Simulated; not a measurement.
# Phonons of Pt-Ti-Ti-Pt stack of (100) layers

Question: is the lattice of Pt-Ti-Ti-Pt stack of (100) layers stable, and if so, what are its coupling constant and resistivity?

Method: DFT PBEsol, scalar-relativistic, plane waves, PAW; PAW set soft_1.

### 1. The starting structure

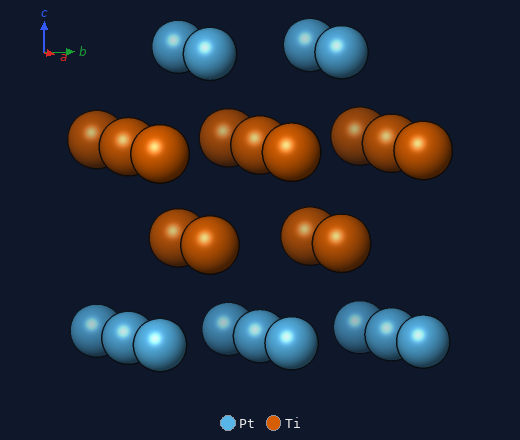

The starting structure, seen from the side, with the c axis up (platinum blue, titanium orange). 2×2×1 cells are drawn. Some periodic images of atoms are drawn too.

The cell holds 4 atoms: 2 Pt and 2 Ti. Its edges and angles: a = 2.923 Å, b = 2.923 Å, c = 17.200 Å, α = 90.0°, β = 90.0°, γ = 90.0°. Vacuum lies along c.

### 2. Rough relaxation

Large forces or a large pressure at the start call for a first relaxation with loose thresholds.

File input.yaml:

```yaml
crystal:
  lattice:
    - [2.92265, 0.0, 0.0]
    - [0.0, 2.92265, 0.0]
    - [0.0, 0.0, 17.19989]
  atoms:
    - { symbol: Pt, position: [0.0, 0.0, 0.31976958] }
    - { symbol: Ti, position: [0.5, 0.5, 0.43992319] }
    - { symbol: Ti, position: [0.0, 0.0, 0.56007681] }
    - { symbol: Pt, position: [0.5, 0.5, 0.68023042] }
  periodic: [true, true, false]
kpoints:
  mp_grid: { grid: [6, 6, 1] }
hamiltonian:
  xc: pbesol
  pseudopotentials: { kind: paw, paw: { folder: soft_1 }, xc_functional: pbe }
scf:
  occupations: { method: gaussian, width: 0.1 }
output:
  forces: true
  stress: true
  eigenvalues: true
relax:
  adjacent_minimum: "off"
  f_tol: 0.05
  max_steps: 80
  cell: { stress_2d_tol: 0.02 }
```

On the command line:

```
$ dft run input.yaml --threads 4 --pin off --max-ram 12288MiB --backend cpu --events-out ev --progress --plain --runs-dir out
```

Numbers of over 12 decimals in the logs are rounded to 6 here.

The log of the run:

```text
Warning: crystal.periodic: the lattice vector that does not repeat stood 0.000° off the slab's normal, 17.200 Å along it as the deck builds it. The run solves the slab on a vector along the normal, 36.200 Å long, with every atom where it was (on the deck's vector they left 11.00 Å outside them, and the widest stretch free of ions among them is 2.07 Å). A fractional position that the run reports is one of the run's ce [...]
The last accepted step is kept in <dir> (removed where the run ends without a failure and the disk answers)
crystal.periodic: the lattice vector that does not repeat stood 0.000° off the slab's normal, 17.200 Å along it as the deck builds it. The run solves the slab on a vector along the normal, 36.200 Å long, with every atom where it was (on the deck's vector they left 11.00 Å outside them, and the widest stretch free of ions among them is 2.07 Å). A fractional position that the run reports is one of the run's cell, which [...]
Engine: dft, aarch64-unknown-linux-gnu
Pseudopotentials: kind: paw
Pseudopotential: Pt, paw, valence charge 18, recommended cutoff 420 eV (normal), soft_1/Pt.paw
Pseudopotential: Ti, paw, valence charge 12, recommended cutoff 420 eV (normal), soft_1/Ti.paw
Functional definition: PBEsol
  exchange = pbesol_x
  correlation = pbesol_c
Crystal: 4 atoms, lattice volume = 309.214 Å³
Basis set: ecut = 420 eV, 5949 PW (Γ), exchange–correlation on 40×40×486 points (8 copies of the dense FFT grid, shifted against one another)
Bands: 36, of which v1, the nominal top of the filled ones, is band 30 counted from 1 (29 counted from 0)
Symmetry: 16 space group operations
Space group: P4/nmm (ITA 129), of the structure as read, at distance tolerance 6.8e-5 Å
k-points: 10 of 36
Non-local potential: Pt, projectors of the file, l = 0: 3, l = 1: 2, l = 2: 2, l = 3: 1
Non-local potential: Ti, projectors of the file, l = 0: 3, l = 1: 2, l = 2: 3, l = 3: 1
PAW form: soft (Blöchl's): semilocal exchange-correlation on the pseudo side does not see the compensation charge
PAW frozen core: Pt, regenerated for the run's functional, and the local potential with it (the file was generated under x = pbe(κ = 0.804, μ = 0.219515), c = pbe(β = 0.066725))
PAW frozen core: Ti, regenerated for the run's functional, and the local potential with it (the file was generated under x = pbe(κ = 0.804, μ = 0.219515), c = pbe(β = 0.066725))
PAW one-centre angular grid: Pt, 590 points (default); XC on 64 Gauss nodes
PAW one-centre angular grid: Ti, 590 points (default); XC on 64 Gauss nodes
Initial density: superposition of atomic densities (neutral atoms: chi_scale 0, normalization atom)
Initial wavefunctions: pseudopotential atomic-orbital guess
Functional: x = pbesol(κ = 0.804, μ = 0.123457), c = pbesol(β = 0.046)
SCF iter   1: F=—  HF=-29723.707728 eV  |F-HF|=—  |Δ(HF+E_count)|=         —  Δρ=8.59e-2  dr2=1.51e2  ethr=3.10e-3  ⟨swp⟩=12.4  Hψ=2314  notcnv=0
preconditioner: auto → LDOS  [insulator: Δε(μ)=0.142 eV  Ē_g=3.176 eV  σ=0.100 eV  W_gap=0.57  n_scr=22 (ndim 8)  ℏωp=11.2 eV  f_vac=0.720  D(μ)=6.59/eV (n_scr^D=22)  ε∞_Penn≈13.4  β→1.0]
SCF iter   2: F=—  HF=-29721.487227 eV  |F-HF|=—  |Δ(HF+E_count)|=    2.22e0  Δρ=5.05e-2  dr2=2.97e1  ethr=3.10e-3  ⟨swp⟩=5.4  Hψ=1159  notcnv=0  defer=10
SCF iter   3: F=—  HF=-29718.367018 eV  |F-HF|=—  |Δ(HF+E_count)|=    3.12e0  Δρ=1.91e-2  dr2=1.62e0  ethr=3.10e-3  ⟨swp⟩=4.2  Hψ=970  notcnv=0  defer=10
SCF iter   4: F=—  HF=-29718.260175 eV  |F-HF|=—  |Δ(HF+E_count)|=   1.07e-1  Δρ=6.02e-3  dr2=1.44e-1  ethr=2.70e-3  ⟨swp⟩=2.7  Hψ=646  notcnv=0  defer=12
SCF iter   5: F=—  HF=-29718.264891 eV  |F-HF|=—  |Δ(HF+E_count)|=   4.72e-3  Δρ=1.86e-3  dr2=1.33e-2  ethr=2.41e-4  ⟨swp⟩=3.1  Hψ=776  notcnv=0  defer=14
SCF iter   6: F=—  HF=-29718.263698 eV  |F-HF|=—  |Δ(HF+E_count)|=   1.19e-3  Δρ=5.50e-4  dr2=6.19e-4  ethr=2.21e-5  ⟨swp⟩=3.4  Hψ=677  notcnv=0  defer=14
SCF iter   7: F=—  HF=-29718.263918 eV  |F-HF|=—  |Δ(HF+E_count)|=   2.20e-4  Δρ=2.42e-4  dr2=2.00e-4  ethr=1.03e-6  ⟨swp⟩=4.2  Hψ=851  notcnv=0  defer=14
SCF iter   8: F=—  HF=-29718.263904 eV  |F-HF|=—  |Δ(HF+E_count)|=   1.38e-5  Δρ=6.38e-5  dr2=1.38e-5  ethr=3.34e-7  ⟨swp⟩=2.9  Hψ=599  notcnv=0  defer=14
SCF iter   9: F=—  HF=-29718.263943 eV  |F-HF|=—  |Δ(HF+E_count)|=   3.90e-5  Δρ=1.91e-5  dr2=1.74e-6  ethr=2.29e-8  ⟨swp⟩=3.6  Hψ=774  notcnv=0  defer=14
iter 10 did not close the SCF: its close was put off until two iterations running show no level that it waits for move by more than its bar (scf_convergence_deferred on its scf_iter line)
SCF iter  10: F=-29718.263945 eV  HF=-29718.263944 eV  |F-HF|=3.55e-7  |Δ(HF+E_count)|=   1.09e-6  Δρ=4.74e-6  dr2=4.27e-8  ethr=1.67e-10  ⟨swp⟩=14.5  Hψ=2656  notcnv=0
iter 11 did not close the SCF: its close was put off until two iterations running show no level that it waits for move by more than its bar (scf_convergence_deferred on its scf_iter line)
SCF iter  11: F=-29718.263945 eV  HF=-29718.263945 eV  |F-HF|=3.16e-8  |Δ(HF+E_count)|=   3.31e-7  Δρ=1.55e-6  dr2=7.91e-9  ethr=7.12e-11  ⟨swp⟩=4.0  Hψ=1509  notcnv=0
SCF iter  12: F=-29718.263945 eV  HF=-29718.263945 eV  |F-HF|=7.54e-9  |Δ(HF+E_count)|=   2.94e-8  Δρ=2.54e-7  dr2=1.07e-10  ethr=1.32e-11  ⟨swp⟩=3.3  Hψ=1323  notcnv=0
SCF 1 converged in 12 iterations: F = -29718.263945 eV  dr2 = 1.07e-10
  greatest PAW one-centre occupation: 1.000 electrons in one spin orbital (limit 2), on the Pt atom at site 3 (counted from 0), in its partial waves of l = 0
relax step   1: F+E_penalty+E_count = -29718.26394465 eV  Δ(F+E_penalty+E_count) = +0.000e0 eV  max|allowed force component| = 2.133e0 eV/Å  Δτ_max = 0.0000 Å  P = -18.787 N/m  Ω = 309.214 Å³  fix = [c, alpha, beta]  reactions: c +0.000 N/m  (12 SCF iters, dr2 threshold 1.00e-7 eV, accepted)
Crystal: 4 atoms, lattice volume = 295.828 Å³
Basis set: ecut = 420 eV, 5797 PW (Γ), exchange–correlation on 40×40×486 points (8 copies of the dense FFT grid, shifted against one another)
Initial density: handed on by an earlier stage of this run
Initial wavefunctions: those handed on with the density
SCF iter   1: F=—  HF=-29719.651849 eV  |F-HF|=—  |Δ(HF+E_count)|=         —  Δρ=2.34e-2  dr2=6.55e0  ethr=3.10e-3  ⟨swp⟩=10.3  Hψ=1754  notcnv=0
preconditioner: auto → LDOS  [metal: Δε(μ)=0.043 eV  Ē_g=3.961 eV  σ=0.100 eV  W_gap=0.24  n_scr=24 (ndim 8)  ℏωp=11.4 eV  f_vac=0.732  D(μ)=5.53/eV (n_scr^D=20)  β→1.0]
SCF iter   2: F=—  HF=-29719.377160 eV  |F-HF|=—  |Δ(HF+E_count)|=   2.75e-1  Δρ=1.31e-2  dr2=8.08e-1  ethr=3.10e-3  ⟨swp⟩=2.9  Hψ=690  notcnv=0  defer=9
[...]
SCF 3 converged in 9 iterations: F = -29719.426906 eV  dr2 = 3.26e-7
relax step   3: F+E_penalty+E_count = -29719.42690607 eV  Δ(F+E_penalty+E_count) = -1.579e-1 eV  max|allowed force component| = 6.012e-1 eV/Å  Δτ_max = 0.1957 Å  P = +3.387 N/m  Ω = 282.512 Å³  energy of the carried Pulay correction = +1.309e-3 eV  fix = [c, alpha, beta]  reactions: c +0.000 N/m  (9 SCF iters, dr2 threshold 4.00e-7 eV, accepted)
[... from here on, the SCF cycles and remarks between the steps are left out ...]
relax step   4: F+E_penalty+E_count = -29719.48272618 eV  Δ(F+E_penalty+E_count) = -5.582e-2 eV  max|allowed force component| = 2.744e-1 eV/Å  Δτ_max = 0.0901 Å  P = -0.849 N/m  Ω = 284.644 Å³  energy of the carried Pulay correction = +1.200e-3 eV  fix = [c, alpha, beta]  reactions: c +0.000 N/m  (10 SCF iters, dr2 threshold 4.00e-7 eV, accepted)
relax step   5: F+E_penalty+E_count = -29719.48970658 eV  Δ(F+E_penalty+E_count) = -6.980e-3 eV  max|allowed force component| = 2.318e-2 eV/Å  Δτ_max = 0.0149 Å  P = -1.046 N/m  Ω = 283.069 Å³  energy of the carried Pulay correction = +1.280e-3 eV  fix = [c, alpha, beta]  reactions: c +0.000 N/m  (7 SCF iters, dr2 threshold 4.00e-7 eV, accepted)
relax step   6: F+E_penalty+E_count = -29719.49279656 eV  Δ(F+E_penalty+E_count) = -3.090e-3 eV  max|allowed force component| = 5.127e-2 eV/Å  Δτ_max = 0.0160 Å  P = -0.089 N/m  Ω = 280.039 Å³  energy of the carried Pulay correction = +1.436e-3 eV  fix = [c, alpha, beta]  reactions: c +0.000 N/m  (8 SCF iters, dr2 threshold 4.00e-7 eV, accepted)
relax step   7: F+E_penalty+E_count = -29719.49325934 eV  Δ(F+E_penalty+E_count) = -4.628e-4 eV  max|allowed force component| = 3.261e-3 eV/Å  Δτ_max = 0.0150 Å  P = +0.096 N/m  Ω = 278.793 Å³  energy of the carried Pulay correction = +1.501e-3 eV  fix = [c, alpha, beta]  reactions: c +0.000 N/m  (7 SCF iters, dr2 threshold 1.64e-7 eV, accepted)
relax step   8: F+E_penalty+E_count = -29719.49328457 eV  Δ(F+E_penalty+E_count) = -2.524e-5 eV  max|allowed force component| = 1.526e-4 eV/Å  Δτ_max = 0.0033 Å  P = +0.010 N/m  Ω = 279.161 Å³  energy of the carried Pulay correction = +1.481e-3 eV  fix = [c, alpha, beta]  reactions: c +0.000 N/m  (6 SCF iters, dr2 threshold 8.82e-9 eV, accepted)
relax step   9: F+E_penalty+E_count = -29719.49080463 eV  Δ(F+E_penalty+E_count) = +2.480e-3 eV  max|allowed force component| = 1.150e-3 eV/Å  Δτ_max = 0.0000 Å  P = +0.040 N/m  Ω = 279.161 Å³  fix = [c, alpha, beta]  reactions: c +0.000 N/m  stress off target by 3.95e-2 N/m on what of the cell is left free  SCF on the basis re-selected at this cell (its energy is not comparable with the rows above)  (9 SCF iters)
relax step  10: F+E_penalty+E_count = -29719.49079994 eV  Δ(F+E_penalty+E_count) = +4.690e-6 eV  max|allowed force component| = 9.433e-5 eV/Å  Δτ_max = 0.0006 Å  P = +0.003 N/m  Ω = 279.261 Å³  energy of the carried Pulay correction = -7.825e-6 eV  fix = [c, alpha, beta]  reactions: c +0.000 N/m  (6 SCF iters, dr2 threshold 1.49e-9 eV, accepted)
iter 1 solved again at ethr=1.85e-7 eV; its pass at ethr=3.10e-3 eV (dr2=1.11e-4 eV) is discarded
SCF iter   1: F=—  HF=-29719.490447 eV  |F-HF|=—  |Δ(HF+E_count)|=         —  Δρ=2.28e-5  dr2=3.39e-8  ethr=1.85e-7  ⟨swp⟩=6.9  Hψ=4018  notcnv=0
eigensolver tolerance schedule: the retry pair's looser diagonalisation over-reported the residual by 3269.22 of it (diagonalisation noise at 0.24 of the residual, at the tolerance the schedule requests for it); recorded, not acted on — ethr = c·dr2/N_el stays at c = 1.0e-1
SCF iter   2: F=—  HF=-29719.490804 eV  |F-HF|=—  |Δ(HF+E_count)|=   3.57e-4  Δρ=1.89e-6  dr2=7.56e-9  ethr=5.65e-11  ⟨swp⟩=6.4  Hψ=1472  notcnv=0
SCF iter   3: F=—  HF=-29719.490804 eV  |F-HF|=—  |Δ(HF+E_count)|=   5.79e-7  Δρ=7.28e-7  dr2=1.41e-9  ethr=1.26e-11  ⟨swp⟩=4.1  Hψ=937  notcnv=0
SCF iter   4: F=—  HF=-29719.490804 eV  |F-HF|=—  |Δ(HF+E_count)|=   5.45e-7  Δρ=2.23e-7  dr2=2.07e-10  ethr=2.35e-12  ⟨swp⟩=3.7  Hψ=753  notcnv=0
SCF iter   5: F=—  HF=-29719.490804 eV  |F-HF|=—  |Δ(HF+E_count)|=   4.14e-8  Δρ=1.09e-7  dr2=3.18e-11  ethr=1.00e-12  ⟨swp⟩=2.4  Hψ=577  notcnv=0
SCF iter   6: F=—  HF=-29719.490804 eV  |F-HF|=—  |Δ(HF+E_count)|=   1.19e-9  Δρ=5.00e-8  dr2=1.38e-11  ethr=1.00e-12  ⟨swp⟩=1.8  Hψ=458  notcnv=0
SCF iter   7: F=-29719.490804 eV  HF=-29719.490804 eV  |F-HF|=1.13e-9  |Δ(HF+E_count)|=  2.87e-10  Δρ=1.40e-8  dr2=8.92e-13  ethr=1.00e-12  ⟨swp⟩=13.5  Hψ=2895  notcnv=0
SCF 11 converged in 7 iterations: F = -29719.490804 eV  dr2 = 8.92e-13
relax step  11: F+E_penalty+E_count = -29719.49080426 eV  Δ(F+E_penalty+E_count) = -4.329e-6 eV  max|allowed force component| = 8.429e-5 eV/Å  Δτ_max = 0.0000 Å  P = +0.003 N/m  Ω = 279.261 Å³  fix = [c, alpha, beta]  reactions: c +0.000 N/m  stress off target by 2.83e-3 N/m on what of the cell is left free  SCF on the basis re-selected at this cell (its energy is not comparable with the rows above)  (7 SCF iters)
basis re-selected at this cell: Δ(F+E_penalty+E_count) = -4.329e-6 eV, ΔP = -0.000 N/m vs the last step (what re-selecting the basis moved, of the pressure what is left beyond the Pulay correction that the steps carried, after the strain that the cell walked since its last selection, with what the two solves' SCF thresholds leave and, on support functions, any second-order correction that the steps lacked; it is no m [...]
SCF converged after 7 iterations
Free energy (F): -29719.490804 eV
Harris-Foulkes:  -29719.490804 eV  (|F-HF|=1.13e-9)
Internal energy: -29719.457303 eV  (E = F + TS)
E sigma→0 (E₀):  -29719.474054 eV
Entropy (-TS):   -0.033501 eV (-8.375 meV/atom)
Fermi energy:    -4.839951 eV
--- Per-component energies (eV) ---
  E_band       = -2017.717945
  E_kinetic    = 1760.646953
  E_local      = -273738.078120  (includes V_loc(G=0)·N_el)
  E_nonlocal   = 538.634743
  E_hartree    = 135622.599852
  E_xc         = -693.202931
  E_vxc        = -832.541299  (∫ρ·V_xc dr)
  E_paw        = -20728.110466  (= ΣΔE_a)
  E_vpaw       = -991.582240  (= ΣTr[D̂ρ^β])
  E_aug_tail   = 0.002073  (compensation charges beyond the density's cutoff)
  E_ewald      = 127517.197761
  E_core_change = 0.852832  (= ΣΔE_core)
  E_smearing   = -0.033501  (= −TS)
  E_closure    = -0.000000  (closes the sum)
  Σ components = -29719.490804   (vs F -29719.490804, Δ=0.00e0)
--- Forces (eV/Å), atoms counted from 1 ---
  atom   1  Pt     0.00000000     0.00000000    -0.00004946
  atom   2  Ti     0.00000000     0.00000000    -0.00008429
  atom   3  Ti     0.00000000     0.00000000     0.00008429
  atom   4  Pt     0.00000000     0.00000000     0.00004946
  max |Σ_I F_I| component: 1.36e-20 eV/Å
--- 2D stress c σ (N/m, compression-positive) ---
        0.002829       0.000000       0.000000
        0.000000       0.002829       0.000000
        0.000000       0.000000       0.000000
  P = ½ c Tr σ = 0.0028 N/m
--- Band table (eV; the first three rows and the last of 10) ---
  k-point 0: bands = [... 26 lower, -6.6379, -6.0722, -5.8726, -5.6200, -5.6147, -4.9478, -3.1704, -3.1024, ... 2 higher]
  k-point 1: bands = [... 26 lower, -6.1430, -6.1194, -6.0750, -5.7408, -5.3784, -4.5543, -3.9317, -3.7539, ... 2 higher]
  k-point 2: bands = [... 26 lower, -6.6812, -6.6460, -6.0209, -5.3995, -4.9459, -4.3335, -3.7765, -3.5024, ... 2 higher]
  k-point 9: bands = [... 26 lower, -4.9960, -4.9960, -4.2540, -4.2540, -3.1549, -3.1549, -1.7714, -1.7714, ... 2 higher]
--- Relaxed structure (9 steps of the walk, 9 accepted, 2 SCFs on fresh bases) ---
  F+E_penalty+E_count = -29719.49080426 eV   max|allowed force component| = 8.429e-5 eV/Å   (the final SCF, on the basis selected at the relaxed cell)
  cell:  # Å, volume = 279.2611 Å³
    - [2.777489, 0, 0.0]
    - [0, 2.777489, 0.0]
    - [0.0, 0.0, 36.199774]
  atoms:
    - { symbol: Pt, position: [0, 0, 0.159075] }
    - { symbol: Ti, position: [0.5, 0.5, 0.208730] }
    - { symbol: Ti, position: [0, 0, 0.266408] }
    - { symbol: Pt, position: [0.5, 0.5, 0.316063] }
```

The job ended after 44 s (4 threads of Arm Neoverse V1, shared host; peak memory 0.67 GiB; 2.4 min of CPU time).

Relaxation path:

| step | energy less that of the first step (eV) | largest force component (eV/Å) | volume (Å³) |
| --- | --- | --- | --- |
| 1 | 0.0000 | 2.1332 | 309.21 |
| 2 | -1.0051 | 0.5357 | 295.83 |
| 3 | -1.1630 | 0.6012 | 282.51 |
| 4 | -1.2188 | 0.2744 | 284.64 |
| 5 | -1.2258 | 0.0232 | 283.07 |
| 6 | -1.2289 | 0.0513 | 280.04 |
| 7 | -1.2293 | 0.0033 | 278.79 |
| 8 | -1.2293 | 0.0002 | 279.16 |
| 9* | -1.2269 | 0.0011 | 279.16 |
| 10 | -1.2269 | 0.0001 | 279.26 |
| 11* | -1.2269 | 0.0001 | 279.26 |

Relaxation steps marked * repeat the geometry before them on a plane-wave basis chosen anew for their cell, so energy and pressure can jump there.

The run keeps the 16 symmetry operations that it works with, so distortions that break them were not tested.

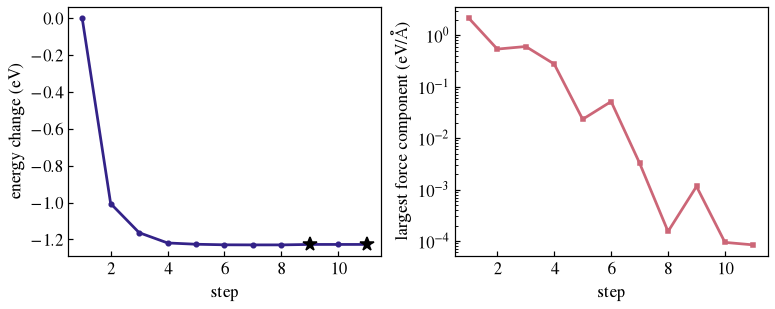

Energy and largest force along the relaxation. Stars mark steps on a basis chosen anew.

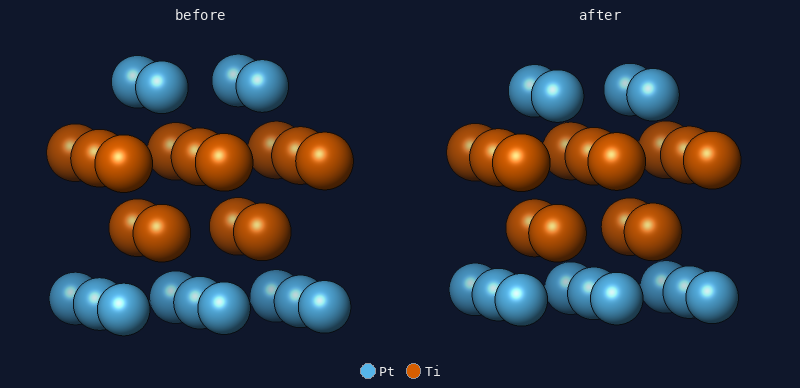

Before and after, at one scale.

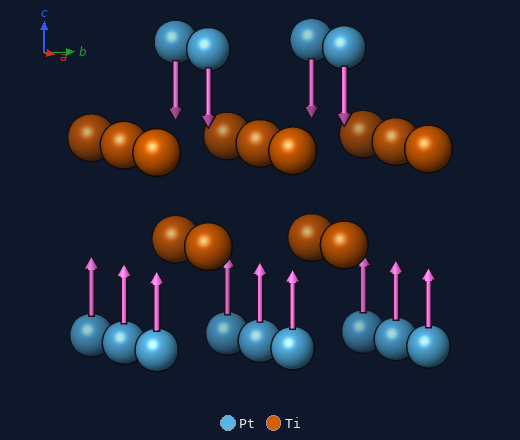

Displacements in the relaxation, exaggerated, measured against the changing cell; the longest in the cell stands for 0.26 Å. 2×2×1 cells are drawn. Some periodic images of atoms are drawn too.

| cell as run | before | after | change |
| --- | --- | --- | --- |
| a (Å) | 2.923 | 2.777 | -5.0 % |
| b (Å) | 2.923 | 2.777 | -5.0 % |

The atoms that moved most (Å, along periodic axes as changes of fractional coordinates times the final cell, across vacuum about the mean position):

| atom | dx | dy | dz | length |
| --- | --- | --- | --- | --- |
| Pt1 | 0.000 | 0.000 | 0.258 | 0.258 |
| Pt4 | 0.000 | 0.000 | -0.258 | 0.258 |
| Ti2 | 0.000 | 0.000 | -0.011 | 0.011 |
| Ti3 | 0.000 | 0.000 | 0.011 | 0.011 |

Final coordinates:

```xyz
4
Lattice="2.7775 0.0000 0.0000 0.0000 2.7775 0.0000 0.0000 0.0000 36.1998" Properties=species:S:1:pos:R:3
Pt    0.0000    0.0000    5.7585
Ti    1.3887    1.3887    7.5560
Ti    0.0000    0.0000    9.6439
Pt    1.3887    1.3887   11.4414
```

This step gave:

| Property | Result |
| --- | --- |
| metallic on mesh | yes |
| gap on the k-mesh | 0 eV |

The relaxation ends with a largest force component of 8.4e-5 eV/Å.

(Part 1 of 3 ends here.)

[Logs are printed without paths, hosts, clocks, repeated set-up lines and the standing remarks that a program may print on its own settings, such as how far it seeks lower states.]

[Hosts, paths, dates, database ids (printed as entryN), source tags and the programs' standing remarks are cut or masked in the printed files.]
